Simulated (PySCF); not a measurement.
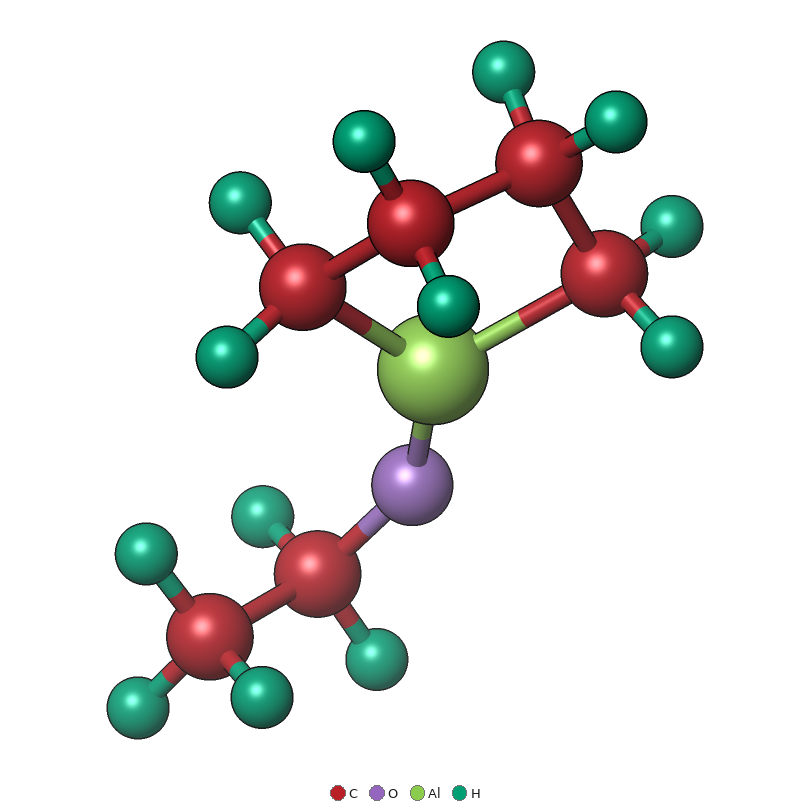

The picture shows a molecular structure as a ball-and-stick model.

The geometry was computed by an optimisation with PBE0-D3(BJ)/def2-SVP. No frequency run is at hand to confirm it as a minimum.

Count the atoms of each element.

Answer. C₆H₁₃AlO, 21 atoms: 6 carbon, 13 hydrogen, 1 aluminium and 1 oxygen.

How many bonds of each kind are drawn?

Answer. 13 C–H, 4 C–C, 2 C–Al, 1 C–O, 1 Al–O.

The parts below concern this one geometry. Atoms keep their numbers from picture to picture.

## Geometry

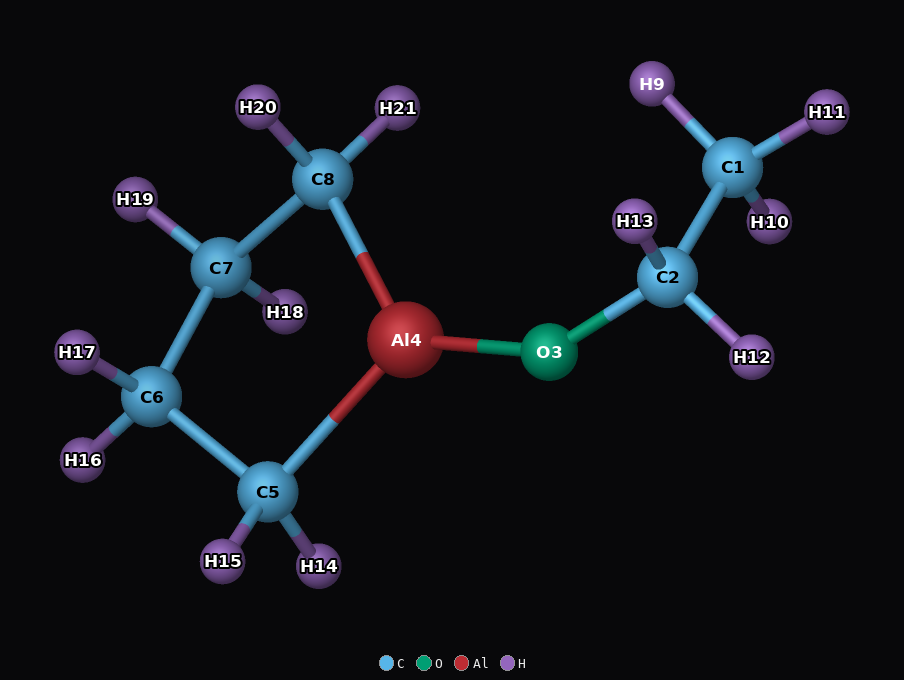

Numbered structure. No frequency run is at hand to confirm it as a minimum.

List the bonds and their lengths. Leave out bonds to hydrogen.

```csv
bond,length (Å)
C1–C2,1.517
C2–O3,1.390
O3–Al4,1.695
Al4–C5,1.958
Al4–C8,1.964
C5–C6,1.542
C6–C7,1.542
C7–C8,1.541
```

## NMR shielding

The questions are on isotropic NMR shieldings of the H atoms. No frequency run is at hand to confirm it as a minimum. Properties computed with GIAO PBE0/pcSseg-1 NMR shielding, non-relativistic, gas phase (PySCF 2.14.0).

List the isotropic NMR shieldings of the H atoms.

```csv
atom,σ (ppm)
H9,29.82
H10,29.98
H11,30.12
H12,27.22
H13,27.10
H14,31.55
H15,31.10
H16,29.23
H17,30.45
H18,30.41
H19,29.19
H20,31.56
H21,31.18
```

## Excitation

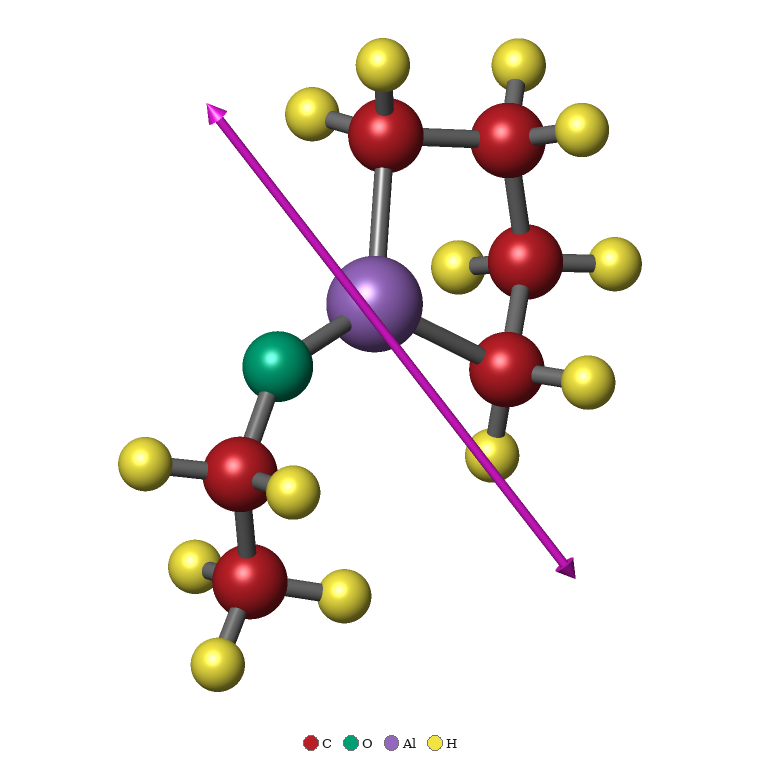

The double arrow shows the direction of the transition dipole to excited singlet state 2 (its length means nothing). No frequency run is at hand to confirm it as a minimum. Method: TDDFT CAM-B3LYP/def2-SVPD, vertical, gas phase, core orbitals frozen in the response (PySCF 2.14.0).

Where does the transition lie, and how strong is it?

Answer. 5.88 eV (211 nm), oscillator strength 0.032, mainly HOMO → LUMO (weight 0.87); transition dipole 1.19 D.

## Polarisability

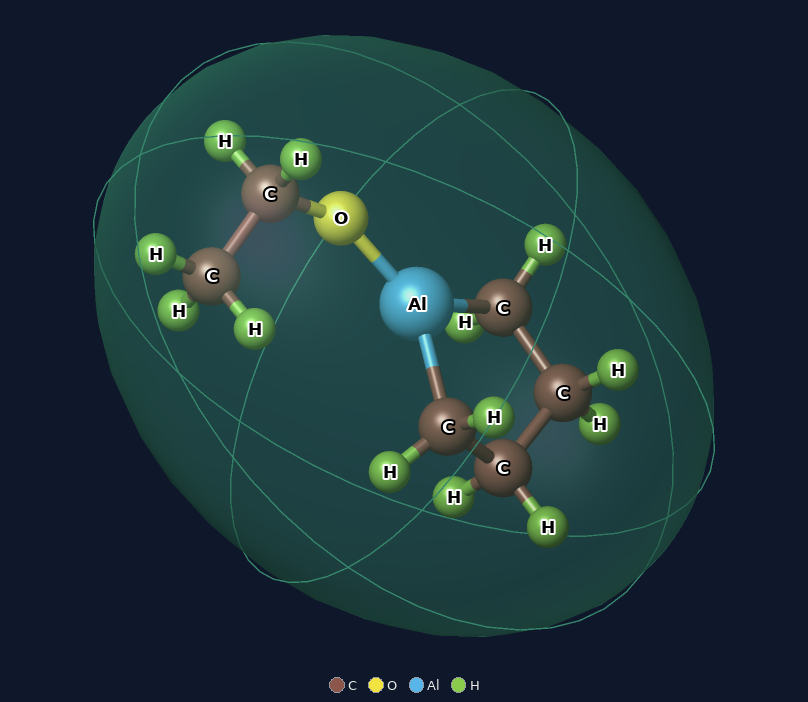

The ellipsoid shows the static dipole polarisability: its half-axes are proportional to the principal values. No frequency run is at hand to confirm it as a minimum. Computed with CAM-B3LYP/def2-SVPD (PySCF 2.14.0).

Give the principal values, the mean and the anisotropy.

Answer. Principal values 82.3, 95.0, 116.8 bohr³; mean 98.0 bohr³ (14.53 Å³); anisotropy 30.2 bohr³, so the longest axis is 1.42 times the shortest.

Wall-clock times with 21 atoms in the input: PBE0/pcSseg-1 NMR shielding, 68 s; TDDFT CAM-B3LYP/def2-SVPD, 5 min; PBE0-D3(BJ)/def2-SVP geometry optimisation, 6.4 min. They ran on one thread of Arm Neoverse N1. The times give a sense of scale, and aren't a controlled comparison. The hosts were shared with other jobs, which can slow a run.
